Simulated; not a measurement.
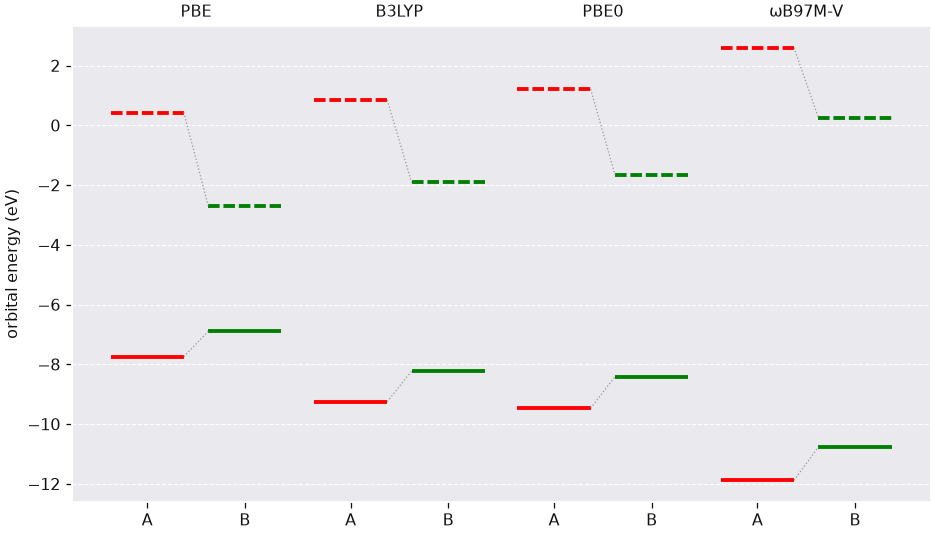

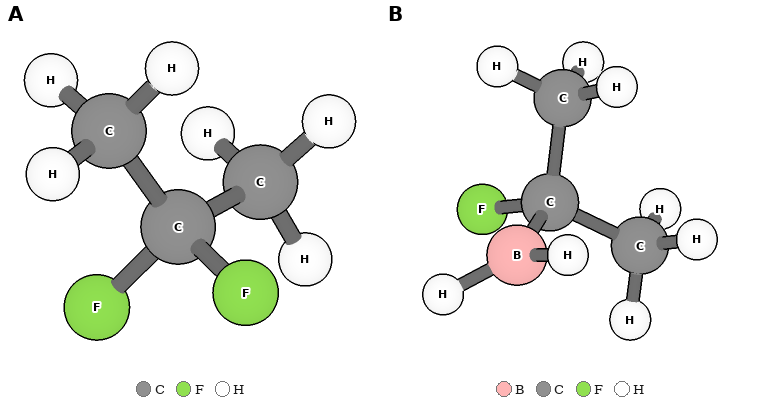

One change: A, C₃H₆F₂ (SMILES CC(C)(F)F), becomes B, C₃H₈BF (SMILES BC(C)(C)F). F on C is replaced by BH₂. HOMO (solid) and LUMO (dashed) computed in def2-TZVPP at PBE0-D4/def2-TZVP geometries, both minima by their frequencies, gas phase. Empty levels above zero depend strongly on the basis.

Q: What does the change do to HOMO and LUMO?

A: PBE: the HOMO rises by 0.85 eV, the LUMO falls by 3.12 eV, and the separation goes from 8.17 to 4.20 eV. B3LYP: the HOMO rises by 1.03 eV, the LUMO falls by 2.76 eV, and the separation goes from 10.10 to 6.31 eV. PBE0: the HOMO rises by 1.06 eV, the LUMO falls by 2.87 eV, and the separation goes from 10.68 to 6.75 eV. ωB97M-V: the HOMO rises by 1.12 eV, the LUMO falls by 2.35 eV, and the separation goes from 14.48 to 11.02 eV.

Q: Do the functionals agree on the effect?

A: They agree on the direction for both levels; the HOMO shift lies between 0.85 and 1.12 eV and the LUMO shift between −3.12 and −2.35 eV, while the separations themselves differ by up to 6.8 eV between functionals.
